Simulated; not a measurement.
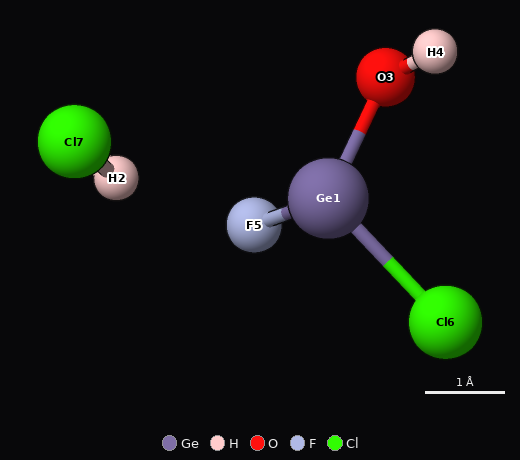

Fig. 1: The input geometry (ball-and-stick view, seen at a tilt; atoms are numbered from 1 in the order of the input). Sticks mark near contacts.

# Nudged elastic band of GeH$_{2}$Cl$_{2}$OF

The run: nudged elastic band of GeH$_{2}$Cl$_{2}$OF, multiplicity 2. Method and program: UKS PBE0/def2-SVP.

It belongs to a series of runs on one base structure; here: band between the two ends. Figures and captions count atoms from 1; the log counts them from 0 in places.

Input file:
```yaml
crystal:
  periodic: [false, false, false]
  atoms:
    - { symbol: Ge, position_ang: [0.114069, -0.72654, 0.002715] }
    - { symbol: H, position_ang: [-0.438089, 0.852403, 2.299533] }
    - { symbol: O, position_ang: [1.576197, 0.003872, -0.670582] }
    - { symbol: H, position_ang: [2.203415, -0.64387, -1.01696] }
    - { symbol: F, position_ang: [-0.818366, 0.711957, 0.385663] }
    - { symbol: Cl, position_ang: [-1.024369, -1.77417, -1.528919] }
    - { symbol: Cl, position_ang: [0.204843, 0.183648, 3.204349] }
magnetization:
  spin_polarized: true
  initial_magnetization: 1
basis:
  gaussian: { orbitals: def2-SVP }
hamiltonian:
  xc: pbe0
neb:
  order_check: false
  images: 7
  f_tol: 0.05
  max_iterations: 60
  final_atoms:
    - { symbol: Ge, position_ang: [-0.58153061, -0.11217378, -0.81833664] }
    - { symbol: H, position_ang: [0.82288928, 0.74497097, 3.28517387] }
    - { symbol: O, position_ang: [0.9918408, 0.29576738, -0.12777222] }
    - { symbol: H, position_ang: [1.11468162, -0.11196237, 0.74483164] }
    - { symbol: F, position_ang: [-0.49672817, 0.57742933, -2.40864686] }
    - { symbol: Cl, position_ang: [-0.80176442, -2.26409038, -1.05758774] }
    - { symbol: Cl, position_ang: [0.76831151, -0.52264114, 3.05813695] }
  initial_path:
    images:
      - { positions_ang: [[0.114069, -0.72654, 0.002715], [-0.438089, 0.852403, 2.299533], [1.576197, 0.003872, -0.670582], [2.203415, -0.64387, -1.01696], [-0.818366, 0.711957, 0.385663], [-1.024369, -1.77417, -1.528919], [0.204843, 0.183648, 3.204349]] }
      - { positions_ang: [[0.07616303, -0.5511433, 0.00591051], [-0.31885826, 0.62458388, 2.17803862], [1.58051479, 0.04881325, -0.66291071], [2.15612405, -0.66339508, -0.96064092], [-0.86562355, 0.84721513, 0.16944828], [-0.99167876, -1.8139239, -1.32774708], [0.1810587, 0.11515001, 3.27370029]] }
      - { positions_ang: [[0.03825706, -0.3757466, 0.00910603], [-0.19962753, 0.39676477, 2.05654425], [1.58483258, 0.0937545, -0.65523942], [2.10883311, -0.68292016, -0.90432183], [-0.9128811, 0.98247327, -0.04676643], [-0.95898852, -1.85367781, -1.12657517], [0.15727441, 0.04665203, 3.34305158]] }
      - { positions_ang: [[0.00035108, -0.20034989, 0.01230154], [-0.08039679, 0.16894565, 1.93504987], [1.58915036, 0.13869575, -0.64756813], [2.06154216, -0.70244524, -0.84800275], [-0.96013864, 1.1177314, -0.26298115], [-0.92629829, -1.89343171, -0.92540325], [0.13349011, -0.02184596, 3.41240287]] }
      - { positions_ang: [[-0.03755489, -0.02495319, 0.01549705], [0.03883395, -0.05887347, 1.81355549], [1.59346815, 0.18363701, -0.63989684], [2.01425122, -0.72197032, -0.79168366], [-1.00739619, 1.25298954, -0.47919587], [-0.89360805, -1.93318562, -0.72423133], [0.10970581, -0.09034395, 3.48175416]] }
      - { positions_ang: [[-0.17354882, -0.04675834, -0.19296137], [0.23484778, 0.14208764, 2.18146009], [1.44306131, 0.2116696, -0.51186568], [1.78935882, -0.56946833, -0.40755484], [-0.87972919, 1.08409949, -0.96155862], [-0.87064714, -2.01591181, -0.80757044], [0.27435724, -0.19841825, 3.37584986]] }
      - { positions_ang: [[-0.30954275, -0.06856349, -0.40141979], [0.43086161, 0.34304875, 2.54936468], [1.29265447, 0.23970219, -0.38383453], [1.56446642, -0.41696635, -0.02342601], [-0.75206218, 0.91520943, -1.44392137], [-0.84768623, -2.098638, -0.89090954], [0.43900866, -0.30649254, 3.26994556]] }
      - { positions_ang: [[-0.44553668, -0.09036863, -0.60987821], [0.62687544, 0.54400986, 2.91726927], [1.14224763, 0.26773479, -0.25580338], [1.33957402, -0.26446436, 0.36070281], [-0.62439518, 0.74631938, -1.92628411], [-0.82472533, -2.18136419, -0.97424864], [0.60366009, -0.41456684, 3.16404126]] }
      - { positions_ang: [[-0.58153061, -0.11217378, -0.81833664], [0.82288928, 0.74497097, 3.28517387], [0.9918408, 0.29576738, -0.12777222], [1.11468162, -0.11196237, 0.74483164], [-0.49672817, 0.57742933, -2.40864686], [-0.80176442, -2.26409038, -1.05758774], [0.76831151, -0.52264114, 3.05813695]] }
```

Command:
```bash
dft run input.yaml --threads 4 --pin off --max-ram 5120MiB --backend cpu --events-out ev --progress --plain --runs-dir out
```

What the program printed:
```
Engine: dft, x86_64-unknown-linux-gnu
Functional definition: PBE0
  parameter a = 0.25
  parameter kappa = 0.804
  parameter beta = 0.06672455060314922
  exchange = (1 - a)*pbe_x(kappa = kappa, mu = beta*pi^2/3) + a*exact_x
  correlation = pbe_c(beta = beta)
1065 factors; integrals over basis functions are off by at most 3.0e-4 eV
mean field evaluation 1: about -86317.5153 eV, gradient 4.0e1 eV
mean field evaluation 2: about -86295.9628 eV, gradient 8.3e1 eV
mean field evaluation 4: about -86323.0798 eV, gradient 5.8e0 eV
mean field evaluation 8: about -86323.2098 eV, gradient 1.7e-1 eV
mean field evaluation 16: about -86323.2100 eV, gradient 1.4e-4 eV
mean field -86323.20998914 eV, -3172.3194551277 hartree, gradient 4.0e-5 eV, S^2 0.753236; 0 other end points of the search recorded, 0 dependent functions left out
the calculation of the forces begins
reference -86323.21001314 eV, -3172.3194560095 hartree; 43, 42 occupied and 63, 64 virtual orbitals, 1065 factors
1059 factors; integrals over basis functions are off by at most 5.1e-4 eV
mean field evaluation 32: about -86323.1326 eV, gradient 3.8e-4 eV
mean field -86323.13261881 eV, -3172.3166118205 hartree, gradient 1.9e-5 eV, S^2 0.753180; 0 other end points of the search recorded, 0 dependent functions left out
[... from here on the field's lines of each further geometry are left out, up to the last ...]
NEB iter   1: max|band force component| = 2.131e1 eV/Å  barrier→ = 6.2552 eV  barrier← = 6.1778 eV  Δτ_max = 0.2000 Å  (286 SCF iters)
NEB iter   2: max|band force component| = 6.221e0 eV/Å  barrier→ = 1.0655 eV  barrier← = 0.9881 eV  Δτ_max = 0.2000 Å  (251 SCF iters)
NEB iter   3: max|band force component| = 3.161e0 eV/Å  barrier→ = 0.5694 eV  barrier← = 0.4920 eV  Δτ_max = 0.1977 Å  (244 SCF iters)
NEB iter   4: max|band force component| = 1.341e0 eV/Å  barrier→ = 0.4036 eV  barrier← = 0.3262 eV  Δτ_max = 0.1985 Å  (246 SCF iters)
NEB iter   5: max|band force component| = 1.187e0 eV/Å  barrier→ = 0.3396 eV  barrier← = 0.2622 eV  Δτ_max = 0.2000 Å  (233 SCF iters)
NEB iter   6: max|band force component| = 8.411e-1 eV/Å  barrier→ = 0.3107 eV  barrier← = 0.2333 eV  Δτ_max = 0.1977 Å  (232 SCF iters)
NEB iter   7: max|band force component| = 2.347e0 eV/Å  barrier→ = 0.3158 eV  barrier← = 0.2384 eV  Δτ_max = 0.1022 Å  (232 SCF iters)
NEB iter   8: max|band force component| = 5.220e-1 eV/Å  barrier→ = 0.2651 eV  barrier← = 0.1878 eV  Δτ_max = 0.1979 Å  (236 SCF iters)
NEB iter   9: max|band force component| = 3.772e-1 eV/Å  barrier→ = 0.2410 eV  barrier← = 0.1636 eV  CI = image 3  Δτ_max = 0.1969 Å  (228 SCF iters)
NEB iter  10: max|band force component| = 3.933e-1 eV/Å  barrier→ = 0.2164 eV  barrier← = 0.1391 eV  CI = image 3  Δτ_max = 0.1965 Å  (232 SCF iters)
NEB iter  11: max|band force component| = 4.454e-1 eV/Å  barrier→ = 0.1964 eV  barrier← = 0.1191 eV  CI = image 3  Δτ_max = 0.1009 Å  (234 SCF iters)
NEB iter  12: max|band force component| = 4.465e-1 eV/Å  barrier→ = 0.1889 eV  barrier← = 0.1115 eV  CI = image 3  Δτ_max = 0.0998 Å  (232 SCF iters)
NEB iter  13: max|band force component| = 3.817e-1 eV/Å  barrier→ = 0.1809 eV  barrier← = 0.1036 eV  CI = image 3  Δτ_max = 0.0998 Å  (234 SCF iters)
NEB iter  14: max|band force component| = 3.027e-1 eV/Å  barrier→ = 0.1749 eV  barrier← = 0.0976 eV  CI = image 3  Δτ_max = 0.0995 Å  (229 SCF iters)
NEB iter  15: max|band force component| = 1.421e-1 eV/Å  barrier→ = 0.1704 eV  barrier← = 0.0930 eV  CI = image 3  Δτ_max = 0.0759 Å  (229 SCF iters)
NEB iter  16: max|band force component| = 1.242e-1 eV/Å  barrier→ = 0.1688 eV  barrier← = 0.0914 eV  CI = image 3  Δτ_max = 0.0829 Å  (236 SCF iters)
NEB iter  17: max|band force component| = 1.834e-1 eV/Å  barrier→ = 0.1685 eV  barrier← = 0.0911 eV  CI = image 3  Δτ_max = 0.0418 Å  (233 SCF iters)
NEB iter  18: max|band force component| = 7.834e-2 eV/Å  barrier→ = 0.1680 eV  barrier← = 0.0906 eV  CI = image 3  Δτ_max = 0.0274 Å  (231 SCF iters)
the calculation of the forces begins
reference -86323.12637807 eV, -3172.3163824773 hartree; 43, 42 occupied and 63, 64 virtual orbitals, 1061 factors
1063 factors; integrals over basis functions are off by at most 3.2e-4 eV
mean field -86323.04229472 eV, -3172.3132924714 hartree, gradient 1.5e-5 eV, S^2 0.753137; 1 other end points of the search recorded, 0 dependent functions left out
the calculation of the forces begins
reference -86323.04231974 eV, -3172.3132933907 hartree; 43, 42 occupied and 63, 64 virtual orbitals, 1063 factors
NEB iter  19: max|band force component| = 4.825e-2 eV/Å  barrier→ = 0.1677 eV  barrier← = 0.0903 eV  CI = image 3  Δτ_max = 0.0000 Å  (444 SCF iters)
```

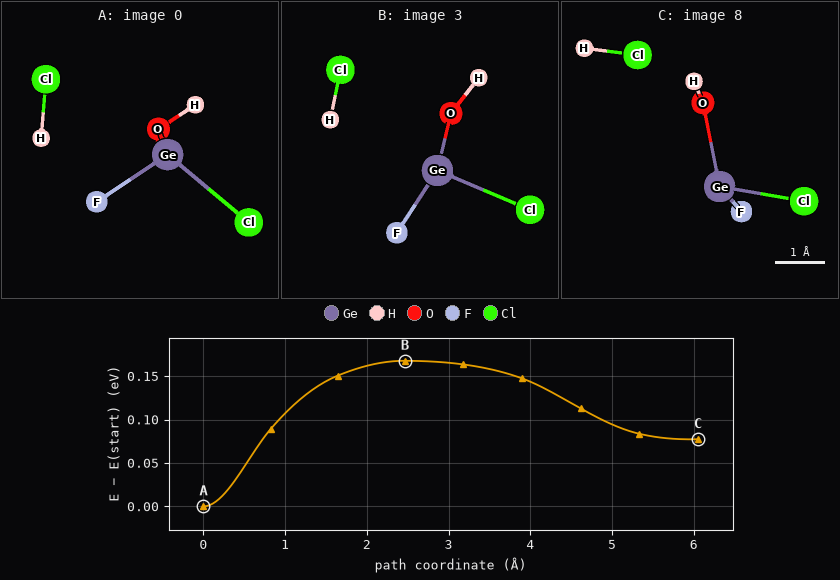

Fig. 2: Images of the last band (counted from 0; ball-and-stick, seen at a tilt) above the energy along the path; the line is a cubic interpolation that uses the forces. The highest image is number 3, 0.168 eV above the start and 0.090 eV above the end (the climbing image); the end lies 0.077 eV above the start. The path is 6.05 Å long. The band converged in 19 iterations.

```
Total energy: -86323.04231974 eV, -3172.3132933907 hartree
Atom 0 at    -0.069226    -0.128886    -0.280633 Å, force     0.023346     0.023823    -0.006335 eV/Å
Atom 1 at    -0.649994    -0.063706     3.434369 Å, force     0.049091     0.000790    -0.009326 eV/Å
Atom 2 at     1.581190     0.122325    -0.867268 Å, force    -0.023546     0.031321    -0.004489 eV/Å
Atom 3 at     2.166175    -0.624355    -0.690878 Å, force     0.010184    -0.037980     0.013685 eV/Å
Atom 4 at    -0.899857     1.242484    -0.949387 Å, force    -0.007601    -0.009845     0.008203 eV/Å
Atom 5 at    -0.928127    -1.923052    -1.178843 Å, force    -0.003836    -0.009351    -0.008883 eV/Å
Atom 6 at     0.617539    -0.017511     3.208440 Å, force    -0.047638     0.001242     0.007145 eV/Å
Dipole moment:     0.108111    -0.304288     0.603678 e Å
this run last wrote the band of iteration 19 to [file]
```

The last band as extended XYZ (Å, eV, eV/Å):
```
7
Properties=species:S:1:pos:R:3:forces:R:3 image=0 energy=-86323.20999
Ge    0.1141   -0.7265    0.0027   -0.0069  -0.0088  -0.0027
H    -0.4381    0.8524    2.2995   -0.0010   0.0013  -0.0019
O     1.5762    0.0039   -0.6706    0.0101   0.0066  -0.0035
H     2.2034   -0.6439   -1.0170   -0.0064  -0.0009   0.0026
F    -0.8184    0.7120    0.3857    0.0000   0.0009  -0.0002
Cl   -1.0244   -1.7742   -1.5289    0.0028   0.0022   0.0036
Cl    0.2048    0.1836    3.2043    0.0014  -0.0012   0.0021
7
Properties=species:S:1:pos:R:3:forces:R:3 image=1 energy=-86323.12105
Ge    0.0822   -0.5839   -0.0992    0.0031  -0.0222   0.0119
H    -0.6613    0.8139    2.8727    0.0140   0.0388  -0.0589
O     1.6035   -0.0146   -0.8029    0.0070   0.0196   0.0029
H     2.2291   -0.7309   -0.9698   -0.0023  -0.0019  -0.0166
F    -0.8375    0.8919   -0.0008    0.0041  -0.0379   0.0730
Cl   -0.9799   -1.8877   -1.4933   -0.0011   0.0138  -0.0130
Cl    0.3817    0.1187    3.1691   -0.0248  -0.0102   0.0006
7
Properties=species:S:1:pos:R:3:forces:R:3 image=2 energy=-86323.05941
Ge    0.0045   -0.3908   -0.2038    0.0090  -0.0149   0.0141
H    -0.7148    0.4378    3.3073    0.0076   0.0129  -0.0086
O     1.6087    0.0018   -0.8406    0.0068   0.0035   0.0020
H     2.2010   -0.7605   -0.8567    0.0010  -0.0050  -0.0116
F    -0.8622    1.0905   -0.4704   -0.0096   0.0023   0.0253
Cl   -0.9526   -1.9237   -1.4308   -0.0016  -0.0038  -0.0210
Cl    0.5331    0.1522    3.1708   -0.0131   0.0051  -0.0002
7
Properties=species:S:1:pos:R:3:forces:R:3 image=3 energy=-86323.04230
Ge   -0.0692   -0.1289   -0.2806    0.0233   0.0238  -0.0063
H    -0.6500   -0.0637    3.4344    0.0491   0.0008  -0.0093
O     1.5812    0.1223   -0.8673   -0.0235   0.0313  -0.0045
H     2.1662   -0.6244   -0.6909    0.0102  -0.0380   0.0137
F    -0.8999    1.2425   -0.9494   -0.0076  -0.0098   0.0082
Cl   -0.9281   -1.9231   -1.1788   -0.0038  -0.0094  -0.0089
Cl    0.6175   -0.0175    3.2084   -0.0476   0.0012   0.0071
7
Properties=species:S:1:pos:R:3:forces:R:3 image=4 energy=-86323.04648
Ge   -0.1830    0.0045   -0.3192   -0.0070   0.0082  -0.0003
H    -0.3494    0.2050    3.3712   -0.0168   0.0044   0.0038
O     1.5077    0.0657   -0.8319    0.0066   0.0100  -0.0138
H     2.0370   -0.6552   -0.4679   -0.0043   0.0015   0.0162
F    -0.9163    1.2291   -1.3099    0.0087  -0.0051  -0.0022
Cl   -1.0671   -1.9072   -0.8774   -0.0077  -0.0073   0.0049
Cl    0.7887   -0.3346    3.1109    0.0204  -0.0116  -0.0086
7
Properties=species:S:1:pos:R:3:forces:R:3 image=5 energy=-86323.06254
Ge   -0.2932    0.0051   -0.3919    0.0137   0.0175  -0.0165
H    -0.0947    0.4164    3.2347    0.0144   0.0018  -0.0057
O     1.4494    0.0665   -0.6862   -0.0008  -0.0061   0.0159
H     1.9498   -0.4619   -0.0506   -0.0247   0.0195   0.0111
F    -0.9100    1.0478   -1.6364    0.0034  -0.0141  -0.0002
Cl   -1.0778   -1.9860   -0.7801   -0.0061  -0.0059   0.0022
Cl    0.7942   -0.4806    2.9862    0.0001  -0.0127  -0.0067
7
Properties=species:S:1:pos:R:3:forces:R:3 image=6 energy=-86323.09719
Ge   -0.4060   -0.0224   -0.4737    0.0019   0.0091  -0.0094
H     0.2445    0.5679    3.1203    0.0269   0.0042  -0.0075
O     1.3575    0.0961   -0.4836    0.0138   0.0007   0.0317
H     1.7432   -0.2875    0.3166   -0.0399   0.0152   0.0105
F    -0.8467    0.8895   -1.8830   -0.0030  -0.0123  -0.0135
Cl   -1.0716   -2.0641   -0.8098   -0.0005  -0.0023  -0.0037
Cl    0.7967   -0.5722    2.8891    0.0008  -0.0145  -0.0082
7
Properties=species:S:1:pos:R:3:forces:R:3 image=7 energy=-86323.12635
Ge   -0.5015   -0.0613   -0.6209    0.0008   0.0077  -0.0059
H     0.5435    0.6685    3.1241    0.0097   0.0210   0.0018
O     1.2056    0.2138   -0.2570   -0.0105   0.0056  -0.0019
H     1.4458   -0.1863    0.5924   -0.0043  -0.0014   0.0162
F    -0.6969    0.7322   -2.1513    0.0002  -0.0037  -0.0088
Cl   -0.9203   -2.1715   -0.9382    0.0013  -0.0045  -0.0038
Cl    0.7416   -0.5880    2.9267    0.0028  -0.0247   0.0024
7
Properties=species:S:1:pos:R:3:forces:R:3 image=8 energy=-86323.13262
Ge   -0.5815   -0.1122   -0.8183    0.0163   0.0096  -0.0022
H     0.8229    0.7450    3.2852   -0.0014  -0.0282  -0.0057
O     0.9918    0.2958   -0.1278   -0.0212  -0.0074  -0.0075
H     1.1147   -0.1120    0.7448    0.0053   0.0023   0.0023
F    -0.4967    0.5774   -2.4086   -0.0003  -0.0051   0.0082
Cl   -0.8018   -2.2641   -1.0576   -0.0002   0.0009  -0.0018
Cl    0.7683   -0.5226    3.0581    0.0015   0.0279   0.0066
```

Summary:

| quantity | value |
| --- | --- |
| outcome | converged |
| highest image above the start | 0.168 eV |
| highest image above the end | 0.090 eV |
| hardware | 4 threads of AMD EPYC (Zen 3), 24 GiB of memory available, shared host |
| wall time | 4.9 min (CPU time 18 min) |
| peak memory | 0.43 GiB |

Whether the highest image is a saddle point, and of what order, was not checked.
